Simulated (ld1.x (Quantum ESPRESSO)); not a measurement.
**Pseudopotential generation for carbon: ultrasoft, PBE**

Do these settings give a usable potential? It is generated, then checked for transferability, scattering, ghosts and hardness.

The numbers are computed with ld1.x (Quantum ESPRESSO) 7.5 (PBE, scalar-relativistic, spin-unpolarised reference atom).

### 1 The design

Typed settings, in words:

```
element                 : carbon (C, Z = 6)
type                    : ultrasoft
frozen core             : [He]
valence charge          : 4
reference configuration : 2s1.75 2p2.25
partial waves           : 2s (bound): rcut 0.90, rcutus 0.95 bohr; 2s channel at 0.8 Ry: rcut 0.90, rcutus 0.95 bohr; 2p (bound): rcut 2.45, rcutus 2.95 bohr; 2p channel at 0.4 Ry: rcut 2.45, rcutus 2.95 bohr; 3d channel at 0.3 Ry: rcut 2.80, rcutus 2.95 bohr; 3d channel at 2.2 Ry: rcut 2.80, rcutus 2.95 bohr
local potential         : all-electron potential smoothed inside 1.25 bohr (lloc = -2)
core correction         : not asked for
augmentation charge     : built from norm-conserving waves at rcut, not smoothed further
```

The nodes and maxima of the atom's own shells, from an earlier all-electron run, set the scale for the radii.

All-electron outer shells of the reference configuration (PBE, scalar-relativistic, ld1.x):

| shell | level (eV) | outermost node (bohr) | outermost maximum (bohr) |
| --- | --- | --- | --- |
| 1s | -273.63 | – | 0.17 |
| 2s | -13.87 | 0.38 | 1.22 |
| 2p | -5.40 | – | 1.20 |

### 2 Generation

Input file C.in:

```
 &input
   title='C', zed=6., rel=1, dft='PBE', iswitch=3,
   config='[He] 2s1.75 2p2.25 3d-2',
   nld=3, rlderiv=3.20, eminld=-3.0, emaxld=5.0, deld=0.02
 /
 &inputp
   pseudotype=3, tm=.true., lloc=-2, rcloc=1.25,
   nlcc=.false.,
   file_pseudopw='C.UPF', file_wfcaegen='ae.wfc', file_wfcncgen='nc.wfc', file_beta='beta', file_chi='chi', file_wfcusgen='us.wfc'
 /
6
2S  1  0   1.75   0.00  0.90  0.95  0.0
2S  1  0   0.00   0.80  0.90  0.95  0.0
2P  2  1   2.25   0.00  2.45  2.95  0.0
2P  2  1   0.00   0.40  2.45  2.95  0.0
3D  3  2  -2.00   0.30  2.80  2.95  0.0
3D  3  2  -2.00   2.20  2.80  2.95  0.0
 &test
   configts(1)='2s1.75 2p2.25'
 /
```

The run is started by

```console
ld1.x < C.in > C.out
```

What the program wrote to C.out (without the banner and most projector matrices):

```text
     Program LD1 v.7.5
     --------------------------- All-electron run ----------------------------

     C
     scalar relativistic calculation

     atomic number is  6.00
     dft =PBE   lsd =0 sic =0 latt =0  beta=0.20 tr2=1.0E-14
     Exchange-correlation= PBE
                           (   1   4   3   4   0   0   0)
     mesh =1073 r(mesh) = 100.30751 a.u. xmin = -7.00 dx = 0.01250
     1 Ry =  13.60569312 eV, c = 137.03599908

     n l     nl                  e(Ry)          e(Ha)          e(eV)
     1 0     1S 1( 2.00)       -20.1116       -10.0558      -273.6316
     2 0     2S 1( 1.75)        -1.0194        -0.5097       -13.8695
     2 1     2P 1( 2.25)        -0.3967        -0.1984        -5.3976

     final scf error:  3.2E-16 reached in  22 iterations

     Etot =     -75.374338 Ry,     -37.687169 Ha,   -1025.520114 eV

     Ekin =      75.172978 Ry,      37.586489 Ha,    1022.780467 eV
     Encl =    -175.732828 Ry,     -87.866414 Ha,   -2390.966930 eV
     Eh   =      35.312340 Ry,      17.656170 Ha,     480.448864 eV
     Exc  =     -10.126828 Ry,      -5.063414 Ha,    -137.782515 eV

     normalization and overlap integrals

     s(1S/1S) =  1.000000  <r> =   0.2706  <r2> =    0.0993  r(max) =   0.1730
     s(2S/2S) =  1.000000  <r> =   1.5697  <r2> =    2.9837  r(max) =   1.2162
     s(2P/2P) =  1.000000  <r> =   1.7930  <r2> =    4.2213  r(max) =   1.2011

     ------------------------ End of All-electron run ------------------------

     --------------------- Generating US pseudopotential ---------------------

      Generating local potential from pseudized AE potential:
      Matching radius rcloc =   1.2500
      Enforcing V''(0)=0 (lloc=-2)

      Local pseudo, rcloc= 1.263 Estimated cut-off energy=    18.72 Ry

      Wfc   2S  rcut= 0.890  Using Troullier-Martins method
      Wfc-us  2S rcutus= 0.959  Estimated cut-off energy=    45.66 Ry

      Wfc   2S  rcut= 0.890  Using Troullier-Martins method
      Wfc-us  2S rcutus= 0.959  Estimated cut-off energy=    48.21 Ry

      Wfc   2P  rcut= 2.480  Using Troullier-Martins method
      Wfc-us  2P rcutus= 2.954  Estimated cut-off energy=     9.30 Ry

      Wfc   2P  rcut= 2.480  Using Troullier-Martins method
      Wfc-us  2P rcutus= 2.954  Estimated cut-off energy=    18.42 Ry

      Wfc   3D  rcut= 2.810  Using Troullier-Martins method
      Wfc-us  3D rcutus= 2.954  Estimated cut-off energy=    11.91 Ry

      Wfc   3D  rcut= 2.810  Using Troullier-Martins method
      Wfc-us  3D rcutus= 2.954  Estimated cut-off energy=    17.54 Ry

     ------------------- End of pseudopotential generation -------------------

     [... the all-electron block is printed once more ...]


     Computing logarithmic derivative in   3.20435
     Computing logarithmic derivative in   3.20435
     Computing the partial wave expansion
     R is outside the sphere for l=    0 j= 0.00
     R is outside the sphere for l=    0 j= 0.00
     R is outside the sphere for l=    1 j= 0.00
     R is outside the sphere for l=    1 j= 0.00
     R is outside the sphere for l=    2 j= 0.00
     R is outside the sphere for l=    2 j= 0.00

     ---------------------- Testing the pseudopotential ----------------------

     C
     scalar relativistic calculation

     atomic number is  6.00   valence charge is  4.00
     dft =PBE   lsd =0 sic =0 latt =0  beta=0.20 tr2=1.0E-14
     mesh =1073 r(mesh) = 100.30751 xmin = -7.00 dx = 0.01250

     n l     nl             e AE (Ry)        e PS (Ry)    De AE-PS (Ry)
     1 0     2S   1( 1.75)       -1.01939       -1.01940        0.00001
     2 1     2P   1( 2.25)       -0.39671       -0.39671       -0.00000

     eps = 2.5E-15  iter =  4

     Etot =     -75.374338 Ry,     -37.687169 Ha,   -1025.520114 eV
     Etotps =   -10.451961 Ry,      -5.225980 Ha,    -142.206169 eV

     Ekin =       3.013194 Ry,       1.506597 Ha,      40.996594 eV
     Encl =     -21.909253 Ry,     -10.954627 Ha,    -298.090576 eV
     Ehrt =       8.585959 Ry,       4.292979 Ha,     116.817922 eV
     Ecxc =      -2.791224 Ry,      -1.395612 Ha,     -37.976541 eV
     Epseu=       2.649364 Ry,       1.324682 Ha,      36.046433 eV

     ---------------------- End of pseudopotential test ----------------------
```

Run time: 1.7 s. Hardware: 1 thread of Neoverse-V2, shared host. (Generation and the later configuration tests together.)

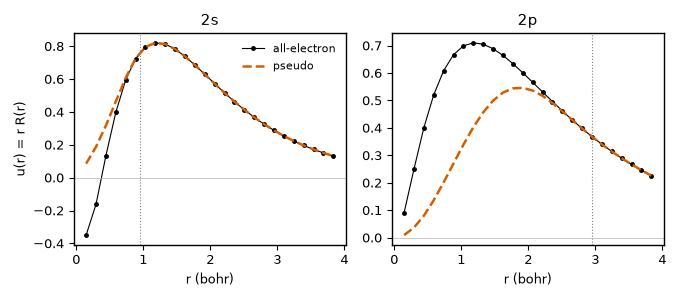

All-electron and pseudo partial waves (2s, 2p), with the matching radii dotted. The curves join 26 sampled radii.

### 3 Transferability test

Input file C.test.in:

```
 &input
   title='C', zed=6., rel=1, dft='PBE', iswitch=2,
   config='[He] 2s1.75 2p2.25 3d-2'
 /
 &test
   file_pseudo='C.UPF', nconf=8,
   configts(1)='2s1.75 2p2.25',
   configts(2)='2s2 2p2',
   configts(3)='2s2 2p1',
   configts(4)='2s2 2p0',
   configts(5)='2s1 2p2',
   configts(6)='2s2 2p1.5',
   configts(7)='2s2 2p2.3',
   configts(8)='2s0 2p4'
 /
```

The run is started by

```console
ld1.x < C.test.in > C.test.out
```

C.test.out, the pseudopotential blocks, each with the warnings that came before it:

```text
     ---------------------- Testing the pseudopotential ----------------------

     C
     scalar relativistic calculation

     atomic number is  6.00   valence charge is  4.00
     dft =PBE   lsd =0 sic =0 latt =0  beta=0.20 tr2=1.0E-14
     mesh =1073 r(mesh) = 100.30751 xmin = -7.00 dx = 0.01250

     n l     nl             e AE (Ry)        e PS (Ry)    De AE-PS (Ry)
     1 0     2S   1( 1.75)       -1.01939       -1.01940        0.00001
     2 1     2P   1( 2.25)       -0.39671       -0.39671        0.00000

     eps = 2.4E-15  iter =  4

     Etot =     -75.374338 Ry,     -37.687169 Ha,   -1025.520110 eV
     Etotps =   -10.451961 Ry,      -5.225980 Ha,    -142.206169 eV

     Ekin =       3.013194 Ry,       1.506597 Ha,      40.996594 eV
     Encl =     -21.909253 Ry,     -10.954627 Ha,    -298.090576 eV
     Ehrt =       8.585959 Ry,       4.292979 Ha,     116.817922 eV
     Ecxc =      -2.791224 Ry,      -1.395612 Ha,     -37.976541 eV
     Epseu=       2.649364 Ry,       1.324682 Ha,      36.046433 eV

     ---------------------- End of pseudopotential test ----------------------

     ---------------------- Testing the pseudopotential ----------------------

     C
     [...]
     n l     nl             e AE (Ry)        e PS (Ry)    De AE-PS (Ry)
     1 0     2S   1( 2.00)       -1.01067       -1.00788       -0.00279
     2 1     2P   1( 2.00)       -0.38849       -0.38616       -0.00233

     eps = 3.9E-15  iter = 13

     Etot =     -75.529950 Ry,     -37.764975 Ha,   -1027.637315 eV
     Etotps =   -10.607510 Ry,      -5.303755 Ha,    -144.322530 eV
     dEtot_ae =      -0.155612 Ry
     dEtot_ps =      -0.155550 Ry,   Delta E=      -0.000062 Ry

     [...]
     ---------------------- End of pseudopotential test ----------------------

     ---------------------- Testing the pseudopotential ----------------------

     C
     [...]
     n l     nl             e AE (Ry)        e PS (Ry)    De AE-PS (Ry)
     1 0     2S   1( 2.00)       -1.89321       -1.90928        0.01607  !
     2 1     2P   1( 1.00)       -1.24984       -1.24464       -0.00520  !

     eps = 6.3E-15  iter = 55

     Etot =     -74.731642 Ry,     -37.365821 Ha,   -1016.775790 eV
     Etotps =    -9.805079 Ry,      -4.902540 Ha,    -133.404898 eV
     dEtot_ae =       0.642696 Ry
     dEtot_ps =       0.646881 Ry,   Delta E=      -0.004186 Ry

     [...]
     ---------------------- End of pseudopotential test ----------------------

     Warning: n=2, l=1 expected 0 nodes, found 2
     ---------------------- Testing the pseudopotential ----------------------

     C
     [...]
     n l     nl             e AE (Ry)        e PS (Ry)    De AE-PS (Ry)
     1 0     2S   1( 2.00)       -2.96779       -2.92892       -0.03888  !
     2 1     2P   1( 0.00)       -2.33472       -2.33472        0.00000

     eps = 6.3E-15  iter = 13

     Etot =     -72.956190 Ry,     -36.478095 Ha,    -992.619534 eV
     Etotps =    -8.081854 Ry,      -4.040927 Ha,    -109.959227 eV
     dEtot_ae =       2.418148 Ry
     dEtot_ps =       2.370106 Ry,   Delta E=       0.048041 Ry

     [...]
     ---------------------- End of pseudopotential test ----------------------

     ---------------------- Testing the pseudopotential ----------------------

     C
     [...]
     n l     nl             e AE (Ry)        e PS (Ry)    De AE-PS (Ry)
     1 0     2S   1( 1.00)       -1.90007       -1.95062        0.05055  !
     2 1     2P   1( 2.00)       -1.25670       -1.28478        0.02808  !

     eps = 6.5E-15  iter = 71

     Etot =     -74.088243 Ry,     -37.044121 Ha,   -1008.021894 eV
     Etotps =    -9.139858 Ry,      -4.569929 Ha,    -124.354105 eV
     dEtot_ae =       1.286095 Ry
     dEtot_ps =       1.312102 Ry,   Delta E=      -0.026007 Ry

     [...]
     ---------------------- End of pseudopotential test ----------------------

     ---------------------- Testing the pseudopotential ----------------------

     C
     [...]
     n l     nl             e AE (Ry)        e PS (Ry)    De AE-PS (Ry)
     1 0     2S   1( 2.00)       -1.42412       -1.43912        0.01500  !
     2 1     2P   1( 1.50)       -0.78795       -0.79607        0.00812  !

     eps = 9.2E-15  iter = 51

     Etot =     -75.238653 Ry,     -37.619327 Ha,   -1023.674027 eV
     Etotps =   -10.314056 Ry,      -5.157028 Ha,    -140.329879 eV
     dEtot_ae =       0.135685 Ry
     dEtot_ps =       0.137905 Ry,   Delta E=      -0.002220 Ry

     [...]
     ---------------------- End of pseudopotential test ----------------------

     ---------------------- Testing the pseudopotential ----------------------

     C
     [...]
     n l     nl             e AE (Ry)        e PS (Ry)    De AE-PS (Ry)
     1 0     2S   1( 2.00)       -0.79555       -0.78103       -0.01451  !
     2 1     2P   1( 2.30)       -0.18408       -0.17195       -0.01214  !

     eps = 1.8E-15  iter = 27

     Etot =     -75.615089 Ry,     -37.807544 Ha,   -1028.795691 eV
     Etotps =   -10.690437 Ry,      -5.345218 Ha,    -145.450800 eV
     dEtot_ae =      -0.240751 Ry
     dEtot_ps =      -0.238476 Ry,   Delta E=      -0.002275 Ry

     [...]
     ---------------------- End of pseudopotential test ----------------------

     ---------------------- Testing the pseudopotential ----------------------

     C
     [...]
     n l     nl             e AE (Ry)        e PS (Ry)    De AE-PS (Ry)
     1 0     2S   1( 0.00)       -1.07284       -1.09973        0.02690  !
     2 1     2P   1( 4.00)       -0.44775       -0.46899        0.02124  !

     eps = 5.1E-15  iter = 28

     Etot =     -74.282291 Ry,     -37.141146 Ha,   -1010.662061 eV
     Etotps =    -9.355739 Ry,      -4.677869 Ha,    -127.291310 eV
     dEtot_ae =       1.092046 Ry
     dEtot_ps =       1.096222 Ry,   Delta E=      -0.004175 Ry

     [...]
     ---------------------- End of pseudopotential test ----------------------
```

The tests as a table, with energies relative to 2s1.75 2p2.25. A star marks tests that logged a warning. The frozen-core shift comes from a second all-electron run, not shown, with the core orbitals held at their reference shape; it is that run's ΔE less the relaxed one.

```csv
valence configuration,charge,ΔE all-electron (eV),error AE − PS (meV),frozen-core shift (meV)
2s2 2p2,0,-2.117,-0.8,0.0
2s2 2p1,+1,8.744,-57,+0.2
2s2 2p0 *,+2,32.901,+654,+2.6
2s1 2p2,+1,17.498,-354,+0.5
2s2 2p1.5,+0.5,1.846,-30,0.0
2s2 2p2.3,-0.3,-3.276,-31,0.0
2s0 2p4,0,14.858,-57,+1.3
```

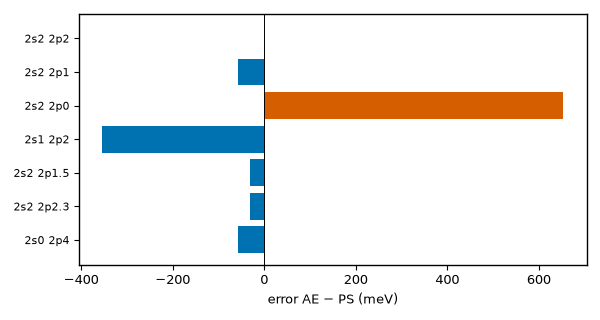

Error of the potential in each test configuration.

### 4 Logarithmic derivatives

Taken from the files of the generation run. The phase is arctan(r·u′/u) with u = r·R, unwrapped, with energies in Ry. A pole is an energy at which the radial function vanishes at the test radius. The pseudo phase is shifted by a multiple of π to meet the all-electron one at the reference energy. Levels narrower than the energy grid can be missing from the poles. Left out: p, where the overlap operator is not positive , so their phases aren't trusted. The last column is the largest difference on the grid between −1 and +1 Ry.

| channel | radius (bohr) | reference (Ry) | poles AE | poles PS | window around the reference with phases within 0.05 rad (Ry) | largest difference near zero (rad) |
| --- | --- | --- | --- | --- | --- | --- |
| s | 3.20 | -1.02 | -0.91, 2.67 | -0.91, 2.67 | the whole range | 0.000 |
| d | 3.20 | 0.30 | 2.05 | 0.67, 2.28 | below 0.5 | 2.577 |

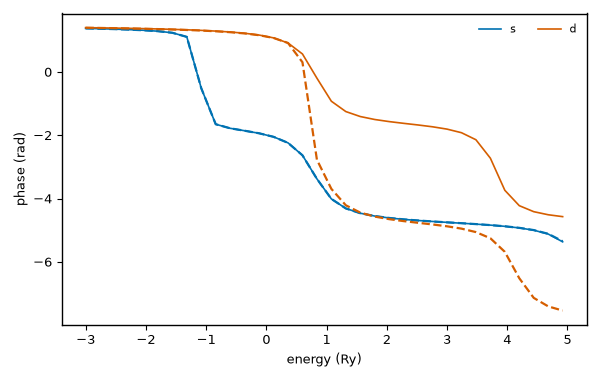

Phases by channel: all-electron solid, pseudo dashed.

### 5 Cutoff and ghost test in a Bessel basis

This step uses the generator's waves and projectors in a separate script. Basis: spherical Bessel functions vanishing at 20 bohr, q² up to the cutoff; potential fixed at the reference.

No cutoffs are read. The overlap operator is not positive in p (lowest eigenvalue -0.412), so the test is not defined there. Ghost test: ghost state, bound below the all-electron valence or empty levels of the same l: s at -477.3 eV (p not tested).

### 6 Outcome

```
                                                quantity                                               value
                                                 cutoffs                                      not determined
                                            bound ghosts                                     s at -477.29 eV
                            largest test error (AE − PS)  +654 meV, for 2s2 2p0 (this test logged a warning)
largest phase difference near zero energy, channels read                                           2.577 rad
         lowest eigenvalue of the overlap (Bessel basis)                                          -0.412 (p)
```

A bound ghost (s) makes it unfit for use: electrons can fall into a state that the atom doesn't have. The overlap operator is not positive definite in p, so a plane-wave run would break down once the basis is large enough. By total energies transferability is poor: the largest error is 654 meV on 32.9 eV, for 2s2 2p0. Freezing the core alone would shift it much less, so the error comes from the pseudisation. No cutoffs are read. Near zero energy the largest phase difference among the channels read is 2.58 rad, in the d channel. The pseudo curves have a pole with no partner nearby in the atom's: d at 0.67 Ry. At positive energy that is a spurious or a displaced resonance. All of this concerns the isolated atom, not yet a solid.
